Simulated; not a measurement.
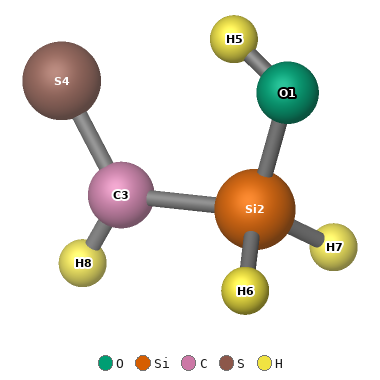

The system is CH₄OSSi, SMILES O[SiH2]C=S; the picture shows the reference structure. Coordinates scanned: (1) dihedral H5–O1–Si2–C3; (2) dihedral O1–Si2–C3–S4. Nothing is relaxed (all other coordinates rigid). The scan uses a 10 × 10 grid; 94 points were computed and 6 follow by symmetry. All energies are given in meV relative to the lowest grid point. Method: RKS PBE0-D4/def2-TZVP.

Its coordinates:

```json
{"atom": "O", "x (Å)": "-1.4322", "y (Å)": "0.9326", "z (Å)": "0.0648"}
{"atom": "Si", "x (Å)": "0.1928", "y (Å)": "0.7708", "z (Å)": "0.1105"}
{"atom": "C", "x (Å)": "0.5901", "y (Å)": "-1.0566", "z (Å)": "-0.1309"}
{"atom": "S", "x (Å)": "-0.6030", "y (Å)": "-2.1246", "z (Å)": "-0.3315"}
{"atom": "H", "x (Å)": "-1.8799", "y (Å)": "0.0859", "z (Å)": "-0.0732"}
{"atom": "H", "x (Å)": "0.7500", "y (Å)": "1.2047", "z (Å)": "1.4178"}
{"atom": "H", "x (Å)": "0.8506", "y (Å)": "1.5429", "z (Å)": "-0.9754"}
{"atom": "H", "x (Å)": "1.6237", "y (Å)": "-1.4128", "z (Å)": "-0.1378"}
```

Range: dihedral H5–O1–Si2–C3 from −180 to 144°; dihedral O1–Si2–C3–S4 from −180 to 144°.

> What will the energy surface look like?

The lowest grid point is at dihedral H5–O1–Si2–C3 = 0°, dihedral O1–Si2–C3–S4 = 0°. There is a further well near dihedral H5–O1–Si2–C3 = −180°, dihedral O1–Si2–C3–S4 = −180° (144 meV above the lowest at that grid point). The highest grid point, dihedral H5–O1–Si2–C3 = −36°, dihedral O1–Si2–C3–S4 = −72°, lies 230 meV above the lowest. On the interpolated surface the easiest way out of the lowest well to the well at dihedral H5–O1–Si2–C3 = −180°, dihedral O1–Si2–C3–S4 = −180° passes a barrier of about 178 meV. Round the minimum the valley is somewhat tilted: raising dihedral H5–O1–Si2–C3 shifts the best value of dihedral O1–Si2–C3–S4 downwards (coupling k₁₂/√(k₁₁k₂₂) about 0.4).

```tsv
dihedral O1–Si2–C3–S4 ↓, dihedral H5–O1–Si2–C3 →	−180	−144	−108	−72	−36	0	36	72	108	144
144	163	170	172	175	199	227	217	193	177	166
108	197	201	192	178	194	227	229	213	203	197
72	221	216	198	168	170	212	230	229	230	227
36	217	206	182	130	78	118	184	214	227	226
0	202	204	195	154	69	0	69	154	195	204
−36	217	226	227	214	184	118	78	130	182	206
−72	221	227	229	229	230	212	170	168	198	216
−108	197	197	203	213	230	227	194	178	192	201
−144	163	166	177	193	217	227	199	174	172	170
−180	144	151	163	177	205	224	205	177	163	151
```

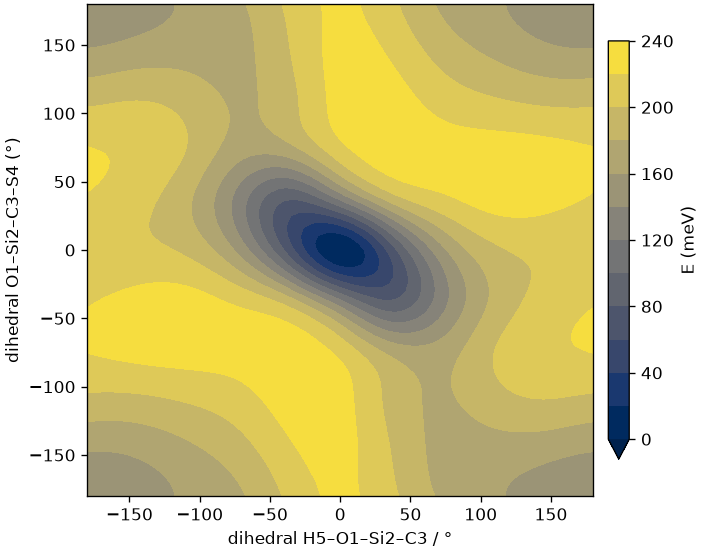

In the figure: filled contours. Between grid points the surface is interpolated.

Time for the 94 points that were run: 7.5 min on 1 thread of Intel(R) Xeon(R) Platinum 8488C (Sapphire Rapids), with other jobs on the host.
